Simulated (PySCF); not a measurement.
**C5H6O (SMILES C#CCCC=O): density, localisation and related maps**

```xyz
12

C     2.8174    0.1080    0.2454
C     1.6903    0.2622   -0.1249
C     0.3164    0.4276   -0.5491
C    -0.6397   -0.3616    0.3491
C    -2.0712   -0.2073   -0.0701
O    -2.4623    0.4474   -0.9938
H     3.8105   -0.0162    0.5590
H     0.0515    1.4880   -0.5205
H     0.2109    0.0858   -1.5824
H    -0.5521   -0.0337    1.3891
H    -0.3932   -1.4273    0.3329
H    -2.7773   -0.7734    0.5717
```

Geometry: GFN2-xTB.

Method: PBE0/pcSseg-1, SCF density, gas phase, non-relativistic in PySCF 2.14.0.

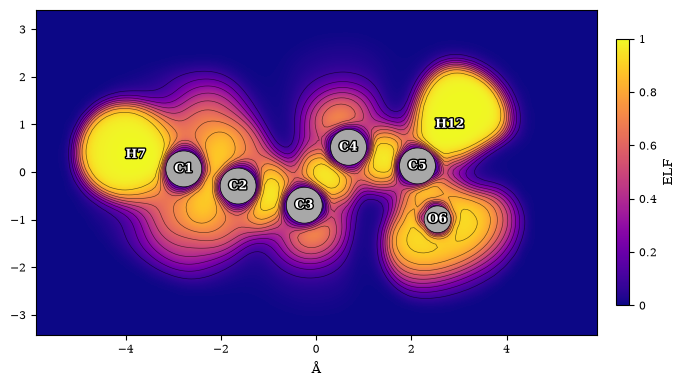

Figure 1. Electron localisation function on the plane of atoms O6, C5 and H12. Grey discs cover the atomic cores.

> Describe what can be read from this map.

The plane passes through C, O and H nuclei. C–C (1.20 Å): the ELF peaks at about 0.85 between the atoms (a short, multiple covalent bond). C–O (1.20 Å): the ELF peaks at about 0.85 between the atoms; a short, multiple covalent bond. C–H (1.05 Å): the ELF climbs to about 1 towards the hydrogen, as it does in any bond to H; an ordinary covalent bond to hydrogen. The ELF also peaks beside O6, away from the bonds: lone-pair regions.

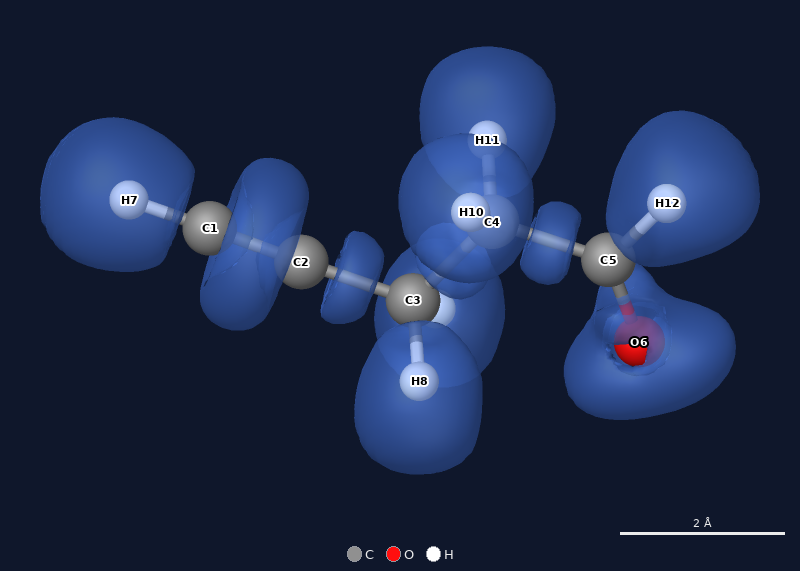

Figure 2. Isosurface of the ELF at 0.75 (blue), seen at a tilt. Only the valence region is drawn (cores and ρ < 0.01 e/Å³ removed).

> Where are the electrons localised?

The surface consists of four regions between bonded C–C atoms (shared pairs), six regions around hydrogen nuclei and one region on O in which the atom's valence shell and bonds are merged.

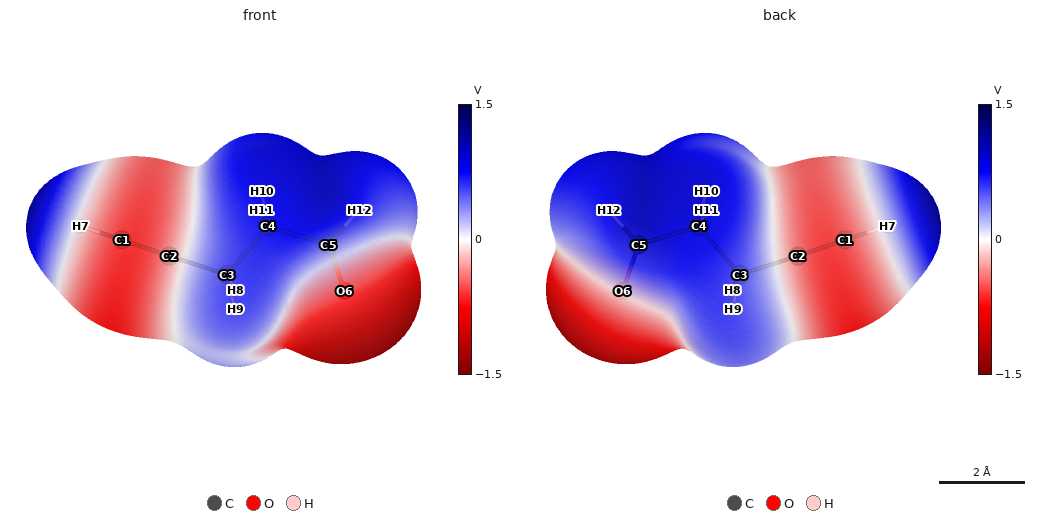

Figure 3. The molecular electrostatic potential painted on the density surface at 0.001 e/bohr³, seen from the front and from behind; the colour scale runs from red (negative) to blue (positive).

> Where is the surface potential most negative and most positive?

The most negative region (about −1.4 V) lies over O6, the most positive (about +1.2 V) over H7. O6 is a likely acceptor of a hydrogen bond.

> How polar is the molecule by this calculation?

Its dipole moment is 2.27 D.

Timing: the PBE0/pcSseg-1 NMR shielding run behind this (12 atoms in its input) needed 14 s of wall time on one thread of AMD EPYC 7B13, with a peak memory of 0.62 GiB. The host was shared with other jobs.
